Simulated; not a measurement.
## GaNH$_{3}$Cl: geometry relaxation

System: GaNH$_{3}$Cl.
Method: RKS PBE/def2-SVP.

The input holds or restrains some coordinates. It belongs to a series of runs on one base structure; here: pulled along the bonds that form and break, towards end A.

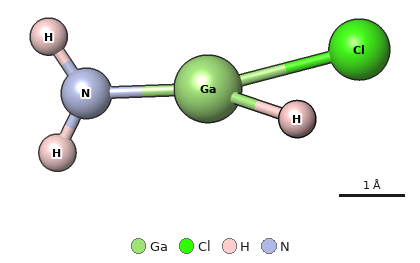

*The input geometry (ball-and-stick view, seen at a tilt). Sticks mark near contacts.*

Bond lengths as drawn: Cl–Ga 2.44 Å, Ga–H 1.77 Å, Ga–N 1.93 Å and H–N 1.06 Å.

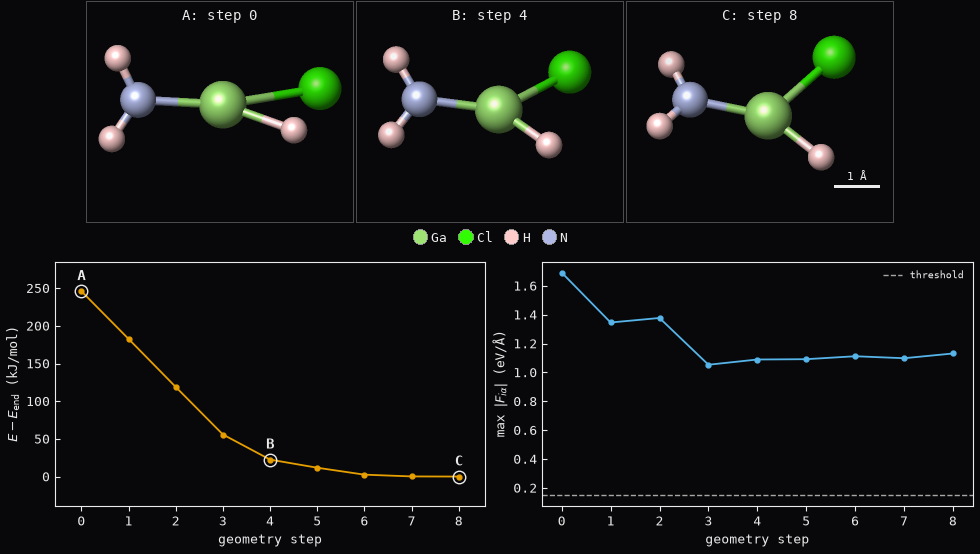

*Frames of the restrained relaxation (ball-and-stick view, seen at a tilt) above the curves, on which the letters mark them (the first geometry is step 0 here and step 1 in the log).*

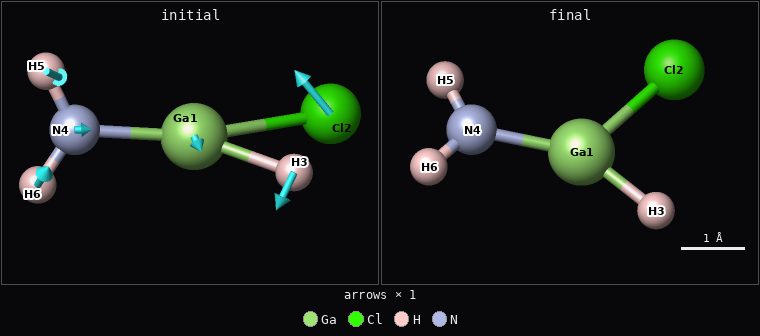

*Before (left) and after (right) the restrained relaxation, at one scale (ball-and-stick view, seen at a tilt). The teal arrows give the displacements, at true length.*

The atom that moves furthest after the best rigid fit is Cl2 (0.93 Å). Largest moves by element: Cl 0.93 Å, H 0.77 Å, Ga 0.30 Å, N 0.27 Å. Among the contacts that change: Ga1–Cl2 2.440 → 2.209 Å, Ga1–H3 1.770 → 1.549 Å, Ga1–N4 1.930 → 1.800 Å, N4–H5 1.060 → 1.023 Å. Among the angles that change: Cl2–Ga1–H3 49.7° → 86.3°, Cl2–Ga1–N4 159.4° → 124.9°, H5–N4–H6 120.0° → 113.1°. Over 8 geometry steps the energy falls by 246.0 kJ/mol. The largest force component goes from 1.7 to 1.1 eV/Å. (Atoms are counted from 1 in the order of the input.)

The input and output of the run follow.

Input:
```yaml
crystal:
  periodic: [false, false, false]
  atoms:
    - { symbol: Ga, position_ang: [0.0, 0.0, 0.0] }
    - { symbol: Cl, position_ang: [1.5475, 0.0, 1.8865] }
    - { symbol: H, position_ang: [1.7697, 0.0, 0.0287] }
    - { symbol: "N", position_ang: [-1.6714, 0.0, -0.965] }
    - { symbol: H, position_ang: [-2.3403, -0.8164, -0.8664] }
    - { symbol: H, position_ang: [-1.9204, 0.8164, -1.5936] }
basis:
  gaussian: { orbitals: def2-SVP }
hamiltonian:
  xc: pbe
relax:
  f_tol: 0.15
  max_steps: 25
  restrain:
    - { distance: [1, 2], at: 2.57, k: 30.0 }
    - { distance: [0, 1], at: 2.24, k: 30.0 }
    - { distance: [0, 2], at: 1.57, k: 30.0 }
```

Launch command:
```bash
dft run input.yaml --threads 1 --pin off --max-ram 2048MiB --backend cpu --events-out ev --progress --plain --runs-dir out
```

The program's output:
```
The last accepted step is kept in [file] (removed where the run ends without a failure and the disk answers)
Engine: dft, aarch64-unknown-linux-gnu
Functional definition: PBE
  parameter kappa = 0.804
  parameter beta = 0.06672455060314922
  exchange = pbe_x(kappa = kappa, mu = beta*pi^2/3)
  correlation = pbe_c(beta = beta)
896 factors; their error is unknown
mean field evaluation 1: about -66401.9099 eV, gradient 7.0e1 eV
mean field evaluation 2: about -66327.3244 eV, gradient 1.4e2 eV
mean field evaluation 4: about -66410.0260 eV, gradient 2.2e1 eV
mean field evaluation 8: about -66411.6727 eV, gradient 5.1e-1 eV
mean field evaluation 16: about -66411.6268 eV, gradient 2.8e-3 eV
mean field -66411.62679739 eV, -2440.5822693866 hartree, gradient 3.0e-5 eV, S^2 0.000000; 0 other end points of the search recorded, 0 dependent functions left out
the calculation of the forces begins
reference -66411.62683272 eV, -2440.5822706851 hartree; 29, 29 occupied and 50, 50 virtual orbitals, 896 factors
relax step   1: F+E_penalty+E_count = -66411.62679739 eV  Δ(F+E_penalty+E_count) = +0.000e0 eV  max|allowed force component| = 1.691e0 eV/Å  E_restraint = 8.52780306 eV  max|allowed force component, restraints' pulls added| = 2.196e1 eV/Å  Δτ_max = 0.0000 Å  (29 SCF iters, accepted)
  distance Cl 1 - H 2 = 1.8710 Å
  distance Ga 0 - Cl 1 = 2.4400 Å
  distance Ga 0 - H 2 = 1.7699 Å
these checks for a lower state are left out or cut short: starts, cluster_reference, orbital_swaps, neighbouring_geometries, increment
896 factors; their error is unknown
mean field -66412.28299101 eV, -2440.6063840576 hartree, gradient 1.0e-5 eV, S^2 0.000000; 0 other end points of the search recorded, 0 dependent functions left out
the calculation of the forces begins
reference -66412.28302678 eV, -2440.6063853720 hartree; 29, 29 occupied and 50, 50 virtual orbitals, 896 factors
relax step   2: F+E_penalty+E_count = -66412.28299101 eV  Δ(F+E_penalty+E_count) = -6.562e-1 eV  max|allowed force component| = 1.346e0 eV/Å  E_restraint = 2.66075347 eV  max|allowed force component, restraints' pulls added| = 1.194e1 eV/Å  Δτ_max = 0.1986 Å  (35 SCF iters, accepted)
  distance Cl 1 - H 2 = 2.2030 Å
  distance Ga 0 - Cl 1 = 2.4235 Å
  distance Ga 0 - H 2 = 1.6650 Å
these checks for a lower state are left out or cut short: starts, cluster_reference, orbital_swaps, neighbouring_geometries, increment
896 factors; their error is unknown
mean field evaluation 32: about -66412.9440 eV, gradient 1.1e-1 eV
mean field -66412.94404041 eV, -2440.6306771749 hartree, gradient 1.4e-5 eV, S^2 0.000000; 0 other end points of the search recorded, 0 dependent functions left out
the calculation of the forces begins
reference -66412.94407640 eV, -2440.6306784974 hartree; 29, 29 occupied and 50, 50 virtual orbitals, 896 factors
relax step   3: F+E_penalty+E_count = -66412.94404041 eV  Δ(F+E_penalty+E_count) = -6.610e-1 eV  max|allowed force component| = 1.377e0 eV/Å  E_restraint = 0.27812340 eV  max|allowed force component, restraints' pulls added| = 3.531e0 eV/Å  Δτ_max = 0.1949 Å  (35 SCF iters, accepted)
  distance Cl 1 - H 2 = 2.4766 Å
  distance Ga 0 - Cl 1 = 2.3300 Å
  distance Ga 0 - H 2 = 1.6113 Å
these checks for a lower state are left out or cut short: starts, cluster_reference, orbital_swaps, neighbouring_geometries, increment
896 factors; their error is unknown
mean field -66413.59824586 eV, -2440.6547187815 hartree, gradient 9.8e-6 eV, S^2 0.000000; 0 other end points of the search recorded, 0 dependent functions left out
the calculation of the forces begins
reference -66413.59828134 eV, -2440.6547200854 hartree; 29, 29 occupied and 50, 50 virtual orbitals, 896 factors
relax step   4: F+E_penalty+E_count = -66413.59824586 eV  Δ(F+E_penalty+E_count) = -6.542e-1 eV  max|allowed force component| = 1.053e0 eV/Å  E_restraint = 0.01147731 eV  max|allowed force component, restraints' pulls added| = 9.641e-1 eV/Å  Δτ_max = 0.1945 Å  (29 SCF iters, accepted)
  distance Cl 1 - H 2 = 2.5959 Å
  distance Ga 0 - Cl 1 = 2.2457 Å
  distance Ga 0 - H 2 = 1.5778 Å
these checks for a lower state are left out or cut short: starts, cluster_reference, orbital_swaps, neighbouring_geometries, increment
896 factors; their error is unknown
mean field -66413.94353553 eV, -2440.6674079428 hartree, gradient 1.6e-5 eV, S^2 0.000000; 0 other end points of the search recorded, 0 dependent functions left out
the calculation of the forces begins
reference -66413.94357074 eV, -2440.6674092367 hartree; 29, 29 occupied and 50, 50 virtual orbitals, 896 factors
relax step   5: F+E_penalty+E_count = -66413.94353553 eV  Δ(F+E_penalty+E_count) = -3.453e-1 eV  max|allowed force component| = 1.089e0 eV/Å  E_restraint = 0.06701312 eV  max|allowed force component, restraints' pulls added| = 1.078e0 eV/Å  Δτ_max = 0.1934 Å  (33 SCF iters, accepted)
  distance Cl 1 - H 2 = 2.6337 Å
  distance Ga 0 - Cl 1 = 2.2239 Å
  distance Ga 0 - H 2 = 1.5574 Å
these checks for a lower state are left out or cut short: starts, cluster_reference, orbital_swaps, neighbouring_geometries, increment
896 factors; their error is unknown
mean field -66414.05527961 eV, -2440.6715144623 hartree, gradient 1.5e-5 eV, S^2 0.000000; 0 other end points of the search recorded, 0 dependent functions left out
the calculation of the forces begins
reference -66414.05531457 eV, -2440.6715157470 hartree; 29, 29 occupied and 50, 50 virtual orbitals, 896 factors
relax step   6: F+E_penalty+E_count = -66414.05527961 eV  Δ(F+E_penalty+E_count) = -1.117e-1 eV  max|allowed force component| = 1.092e0 eV/Å  E_restraint = 0.06341388 eV  max|allowed force component, restraints' pulls added| = 8.274e-1 eV/Å  Δτ_max = 0.1998 Å  (33 SCF iters, accepted)
  distance Cl 1 - H 2 = 2.6299 Å
  distance Ga 0 - Cl 1 = 2.2197 Å
  distance Ga 0 - H 2 = 1.5547 Å
these checks for a lower state are left out or cut short: starts, cluster_reference, orbital_swaps, neighbouring_geometries, increment
896 factors; their error is unknown
mean field evaluation 64: about -66414.1506 eV, gradient 1.4e-3 eV
mean field -66414.15056958 eV, -2440.6750163041 hartree, gradient 1.3e-5 eV, S^2 0.000000; 0 other end points of the search recorded, 0 dependent functions left out
the calculation of the forces begins
reference -66414.15060488 eV, -2440.6750176012 hartree; 29, 29 occupied and 50, 50 virtual orbitals, 896 factors
relax step   7: F+E_penalty+E_count = -66414.15056958 eV  Δ(F+E_penalty+E_count) = -9.529e-2 eV  max|allowed force component| = 1.112e0 eV/Å  E_restraint = 0.05991278 eV  max|allowed force component, restraints' pulls added| = 3.747e-1 eV/Å  Δτ_max = 0.1637 Å  (27 SCF iters, accepted)
  distance Cl 1 - H 2 = 2.6242 Å
  distance Ga 0 - Cl 1 = 2.2123 Å
  distance Ga 0 - H 2 = 1.5532 Å
these checks for a lower state are left out or cut short: starts, cluster_reference, orbital_swaps, neighbouring_geometries, increment
896 factors; their error is unknown
mean field -66414.17493086 eV, -2440.6759115643 hartree, gradient 1.5e-5 eV, S^2 0.000000; 0 other end points of the search recorded, 0 dependent functions left out
the calculation of the forces begins
reference -66414.17496631 eV, -2440.6759128673 hartree; 29, 29 occupied and 50, 50 virtual orbitals, 896 factors
relax step   8: F+E_penalty+E_count = -66414.17493086 eV  Δ(F+E_penalty+E_count) = -2.436e-2 eV  max|allowed force component| = 1.098e0 eV/Å  E_restraint = 0.07582157 eV  max|allowed force component, restraints' pulls added| = 8.054e-1 eV/Å  Δτ_max = 0.1403 Å  (26 SCF iters, accepted)
  distance Cl 1 - H 2 = 2.6348 Å
  distance Ga 0 - Cl 1 = 2.2160 Å
  distance Ga 0 - H 2 = 1.5534 Å
these checks for a lower state are left out or cut short: starts, cluster_reference, orbital_swaps, neighbouring_geometries, increment
896 factors; their error is unknown
mean field -66414.17666303 eV, -2440.6759752204 hartree, gradient 1.0e-5 eV, S^2 0.000000; 0 other end points of the search recorded, 0 dependent functions left out
the calculation of the forces begins
reference -66414.17669834 eV, -2440.6759765182 hartree; 29, 29 occupied and 50, 50 virtual orbitals, 896 factors
relax step   9: F+E_penalty+E_count = -66414.17666303 eV  Δ(F+E_penalty+E_count) = -1.732e-3 eV  max|allowed force component| = 1.131e0 eV/Å  E_restraint = 0.05138979 eV  max|allowed force component, restraints' pulls added| = 1.410e-1 eV/Å  Δτ_max = 0.1237 Å  (27 SCF iters, accepted)
  distance Cl 1 - H 2 = 2.6152 Å
  distance Ga 0 - Cl 1 = 2.2091 Å
  distance Ga 0 - H 2 = 1.5493 Å
896 factors; their error is unknown
mean field evaluation 96: about -66414.1767 eV, gradient 7.2e-4 eV
mean field -66414.17666303 eV, -2440.6759752204 hartree, gradient 1.1e-5 eV, S^2 0.000000; 1 other end points of the search recorded, 0 dependent functions left out
the calculation of the forces begins
reference -66414.17669834 eV, -2440.6759765182 hartree; 29, 29 occupied and 50, 50 virtual orbitals, 896 factors
Total energy: -66414.17669834 eV, -2440.6759765182 hartree
Atom 0 at     0.229224     0.101868    -0.166434 Å, force     0.848377    -0.108606     0.711749 eV/Å
Atom 1 at     0.825821    -0.460156     1.884998 Å, force    -0.758896    -0.223756     0.354456 eV/Å
Atom 2 at     1.722774     0.440939    -0.400353 Å, force    -0.096152     0.341012    -1.131103 eV/Å
Atom 3 at    -1.440860    -0.029851    -0.825788 Å, force    -0.062402    -0.039139     0.141038 eV/Å
Atom 4 at    -2.235252    -0.260247    -0.223955 Å, force     0.045437    -0.012175    -0.060514 eV/Å
Atom 5 at    -1.716606     0.207447    -1.778268 Å, force     0.023636     0.042664    -0.015625 eV/Å
Dipole moment:    -0.495841     0.138550    -0.609369 e Å
```

Trajectory as extended XYZ (Å, eV, eV/Å), 9 frames, from step=1 to step=9:
```
6
Properties=species:S:1:pos:R:3:forces:R:3 step=1 energy=-66411.62680
Ga    0.0000    0.0000    0.0000    0.9057   0.2852  -1.6914
Cl    1.5475    0.0000    1.8865   -0.3288  -0.1055   1.5474
H     1.7697    0.0000    0.0287   -1.4169   0.0490  -1.0409
N    -1.6714    0.0000   -0.9650    0.2854  -0.4287   0.5786
H    -2.3403   -0.8164   -0.8664    0.4949   1.4558  -0.2823
H    -1.9204    0.8164   -1.5936    0.0597  -1.2559   0.8887
6
Properties=species:S:1:pos:R:3:forces:R:3 step=2 energy=-66412.28299
Ga    0.0812    0.0044    0.0280    0.5490   0.1482  -0.7716
Cl    1.4625   -0.0019    2.0193   -1.3355  -0.0985   0.5192
H     1.7347    0.0009   -0.1668   -1.1841   0.0872  -1.3458
N    -1.6467   -0.0036   -0.9458    1.0781  -0.1958   0.7618
H    -2.3315   -0.7986   -0.8665    0.6040   1.1549  -0.0282
H    -1.9151    0.7987   -1.5781    0.2886  -1.0961   0.8646
6
Properties=species:S:1:pos:R:3:forces:R:3 step=3 energy=-66412.94404
Ga    0.1514    0.0056    0.0736   -0.2091   0.0983  -0.7178
Cl    1.3224   -0.0062    2.0880   -1.3771  -0.0977   0.0723
H     1.7035    0.0071   -0.3590   -0.7544   0.1028  -1.0941
N    -1.5956   -0.0082   -0.9139    1.3423  -0.1227   0.8273
H    -2.3043   -0.7698   -0.8516    0.5435   0.7200   0.2177
H    -1.8922    0.7714   -1.5469    0.4548  -0.7008   0.6947
6
Properties=species:S:1:pos:R:3:forces:R:3 step=4 energy=-66413.59825
Ga    0.1772    0.0135    0.0309   -0.1538   0.0022  -0.4697
Cl    1.1305   -0.0274    2.0638   -1.0531  -0.1222   0.2689
H     1.6718    0.0317   -0.4743   -0.3635   0.1579  -0.9920
N    -1.5134   -0.0269   -0.8753    0.9217  -0.1456   0.6426
H    -2.2570   -0.7335   -0.7667    0.3237   0.3598   0.3023
H    -1.8240    0.7426   -1.4882    0.3250  -0.2521   0.2477
6
Properties=species:S:1:pos:R:3:forces:R:3 step=5 energy=-66413.94354
Ga    0.1790    0.0265   -0.0594    1.0895  -0.0193   0.5255
Cl    0.9672   -0.1060    2.0160   -0.8748  -0.1843   0.3063
H     1.6660    0.1165   -0.5135   -0.1335   0.2405  -1.0140
N    -1.4418   -0.0585   -0.8647   -0.7577  -0.5484   0.2085
H    -2.2423   -0.6621   -0.5875    0.5883   0.5946   0.0577
H    -1.7431    0.6837   -1.5007    0.0882  -0.0830  -0.0840
6
Properties=species:S:1:pos:R:3:forces:R:3 step=6 energy=-66414.05528
Ga    0.1693    0.0744   -0.0551    1.0916  -0.1593   0.5292
Cl    0.9664   -0.2324    1.9937   -0.8752  -0.1882   0.3154
H     1.6500    0.2289   -0.5035   -0.1446   0.3502  -1.0257
N    -1.4476   -0.0751   -0.8513   -0.3698  -0.2161   0.2119
H    -2.2791   -0.5446   -0.4626    0.3126   0.3697  -0.0245
H    -1.6739    0.5488   -1.6308   -0.0146  -0.1563  -0.0064
6
Properties=species:S:1:pos:R:3:forces:R:3 step=7 energy=-66414.15057
Ga    0.2192    0.0696   -0.1486    0.7680  -0.1271   0.8059
Cl    0.8550   -0.3138    1.9353   -0.7471  -0.2321   0.3266
H     1.7196    0.3243   -0.4588   -0.1659   0.3043  -1.1120
N    -1.4508   -0.0754   -0.8256    0.1467   0.0485  -0.0620
H    -2.2695   -0.4419   -0.3356    0.0885   0.1229   0.0813
H    -1.6884    0.4372   -1.6766   -0.0902  -0.1165  -0.0398
6
Properties=species:S:1:pos:R:3:forces:R:3 step=8 energy=-66414.17493
Ga    0.2261    0.0876   -0.1622    0.8099  -0.1476   0.9128
Cl    0.8382   -0.3994    1.9112   -0.7358  -0.2056   0.2544
H     1.7223    0.4008   -0.4383   -0.1775   0.3055  -1.0983
N    -1.4503   -0.0606   -0.8112   -0.4251   0.1323  -0.3791
H    -2.2788   -0.3484   -0.2572    0.5576   0.2542  -0.3853
H    -1.6725    0.3199   -1.7520   -0.0291  -0.3388   0.6956
6
Properties=species:S:1:pos:R:3:forces:R:3 step=9 energy=-66414.17666
Ga    0.2292    0.1019   -0.1664    0.8484  -0.1086   0.7117
Cl    0.8258   -0.4602    1.8850   -0.7589  -0.2238   0.3545
H     1.7228    0.4409   -0.4004   -0.0962   0.3410  -1.1311
N    -1.4409   -0.0299   -0.8258   -0.0624  -0.0391   0.1410
H    -2.2353   -0.2602   -0.2240    0.0454  -0.0122  -0.0605
H    -1.7166    0.2074   -1.7783    0.0236   0.0427  -0.0156
```

Key numbers:

| quantity | value |
| --- | --- |
| outcome | converged under the restraints of the input |
| total energy | −66414.1767 eV |
| mean-field energy | −66414.1767 eV |
| largest force (length of the vector) at the end, held atoms and coordinates included | 1.185 eV/Å |
| hardware | 1 thread of Arm Neoverse V2, 24 GiB of memory available, shared host |
| wall time | 20 s |
| peak memory | 0.14 GiB |
